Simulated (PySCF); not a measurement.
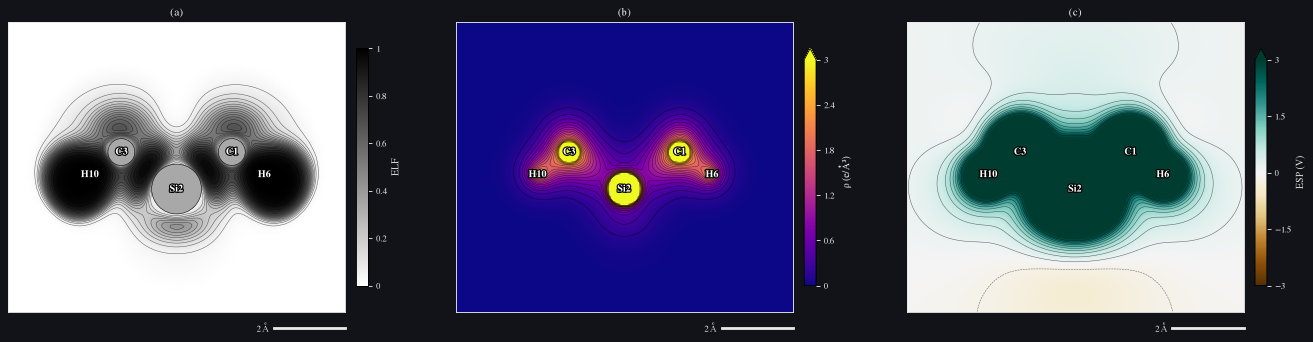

C$_{2}$H$_{7}$ClSi (Chlorodimethylsilane). (a) electron localisation function; (b) total electron density; (c) electrostatic potential on the plane of atoms C1, Si2 and C3. Grey discs cover the atomic cores in the ELF map.

Geometry: PBE0-D3(BJ)/def2-SVP.

Theory: PBE0/pcSseg-1, SCF density, gas phase, non-relativistic (PySCF 2.14.0).

```xyz
11

C    -1.4144   -0.7010    0.1559
Si   -0.1395    0.5719   -0.3359
C     1.6020    0.0156    0.0429
Cl   -0.5072    2.3131    0.7497
H    -1.2497   -1.6420   -0.3933
H    -2.4312   -0.3445   -0.0664
H    -1.3535   -0.9163    1.2337
H    -0.2834    0.9295   -1.7779
H     1.7268   -0.1367    1.1261
H     2.3365    0.7651   -0.2870
H     1.8225   -0.9349   -0.4688
```

**What does the map show?**

Atoms in the plane: C, Si and H.
C–Si (1.87 Å): the density is about 0.97 e/Å³ at the midpoint; the ELF peaks at about 0.95 between the atoms; a shared electron pair.
C–H (1.10 Å): ρ is about 1.9 e/Å³ halfway; the ELF climbs to about 1 towards the hydrogen, as it does in any bond to H; an ordinary covalent bond to hydrogen.
Outside the dense part of the molecule the potential is most negative (−0.4 V) near Cl4, which lies off the plane.

Timing: the PBE0/pcSseg-1 NMR shielding run behind this (11 atoms in its input) took 13 s of wall time on one thread of Intel Xeon Platinum 8375C, with a peak memory of 0.57 GiB. The host was shared with other jobs, which can slow a run.
